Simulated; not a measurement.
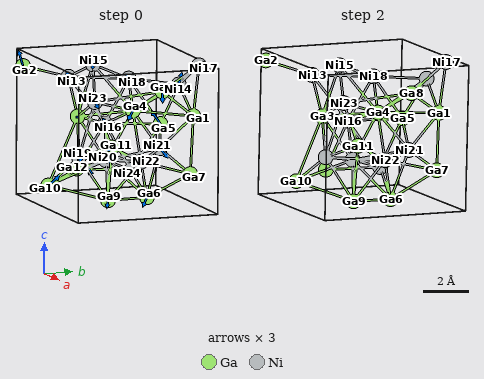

The structure of an amorphous cell of composition GaNi (coarse preliminary run) before (left) and after (right) a relaxation, at one scale. The blue arrows give the displacements (the part carried along by the change of the cell is left out), magnified 3 times.

Style: ball-and-stick. Shown: the cell of the calculation, slightly off an axis.

Case: the quenched liquid.

Method: DFT PBE, scalar-relativistic, plane waves, PAW. Set-up: plane-wave cutoff 420 eV; k-point mesh 2 × 2 × 2; occupations gaussian; smearing width 0.1 eV; mesh shifted by (0.5, 0.5, 0.5); collinear spin; cell and atoms relaxed; force threshold 0.04 eV/Å; at most 70 steps.

Question: What changed between the two?

Answer: The run was cut off at its time limit before the relaxation converged, so the last structure is only a point on the way. The largest move relative to the cell is that of Ga12, 0.31 Å roughly along [0 3 −1]. By element the largest moves are Ga 0.31 Å, Ni 0.26 Å. The drawn cell changes as follows: a 6.916 → 6.990 Å (+1.1 %), b 6.875 → 6.838 Å (−0.5 %), c 6.777 → 6.785 Å (+0.1 %), α 91.3° → 90.0°, β 89.2° → 87.3°, γ 88.8° → 85.5°; the volume changes by +0.3 %. Among the contacts that change: Ga8–Ni24 3.107 → 3.558 Å, Ga4–Ga5 3.561 → 3.150 Å, Ga1–Ga2 3.058 → 3.372 Å, Ga8–Ni16 2.965 → 2.666 Å. After 2 geometry steps the energy has fallen by 1.923 eV per cell of the calculation. The largest force component goes from 1.2 to 0.61 eV/Å. Pressure: 3.13 GPa at the start and 1.06 GPa at the end. The program noted that the starting moments weren't kept.

Limits of the set-up: the k-point mesh is coarse for a cell with partly filled bands; the periodic images lie only 6.8 Å apart, so the values are limited by the cell's size.

The PBE cell relaxation behind this (24 atoms in its input) was stopped at its time limit after 8.5 min of wall time on 2 threads of Arm Neoverse V2, with a peak memory of 1.3 GiB. The command was `dft run input.yaml --threads 2 --pin off --max-ram 5120MiB --backend cpu --events-out ev --progress --plain --runs-dir out`. The host was shared, so the time is rough. The program was a development build.
